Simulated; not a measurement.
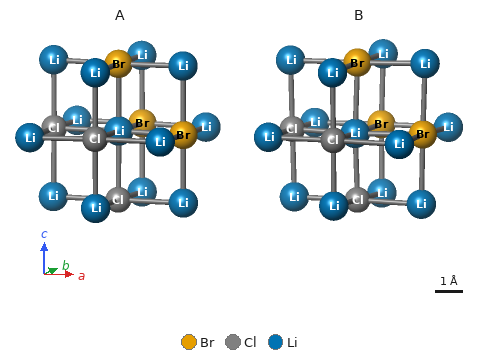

Two geometries of crystalline Br10Cl22Li32 (a generated structure, set up in P1), drawn at one scale. One is the start of a relaxation, the other its converged end. A ball-and-stick model of the atoms within 4.2 Å of the atom that moves most (axes of the cell of the calculation (origin shifted)), seen slightly off an axis.

Theory: DFT, PBEsol, PAW, plane waves. Set-up: plane-wave cutoff 420 eV; k-point mesh 1 × 1 × 1; mesh shifted by (0.25, 0.25, 0.25); no spin polarisation; cell relaxed at fixed shape; force threshold 0.03 eV/Å; at most 80 steps.

Q: Which one is relaxed?

A: Structure B is the relaxed one. A Li atom moves most relative to the cell: 0.16 Å along [−2 −3 −2]. Largest moves by element: Li 0.16 Å, Cl 0.08 Å, Br 0.05 Å. The volume changes by +0.4 %, with a = b = c 10.347 → 10.359 Å (+0.1 %). Some distances before and after: Cl–Li 2.632 → 2.488 Å, Br–Li 2.553 → 2.680 Å, Cl–Li 2.651 → 2.538 Å, Br–Li 2.575 → 2.682 Å. Among the angles between lasting bonds that change: Br–Li–Br 91.4° → 86.9°, Br–Li–Br 91.4° → 87.7°, Br–Li–Br 90.3° → 87.1°. The space group stays P1 (No. 1). The energy falls by 0.489 eV per cell of the calculation in 3 geometry steps. The largest force component goes from 0.28 to 0.0091 eV/Å. The pressure goes from 0.27 to 0.02 GPa.

Timing: the run behind this (64 atoms in its input) took 32 s of wall time on 7 threads of Arm Neoverse V2. Launch command: `dft run in.yaml --threads 7 --pin off --max-ram 13300MiB --runs-dir r --events-out ev --progress --plain`. The host was shared, so the time is rough. The program was a development build.
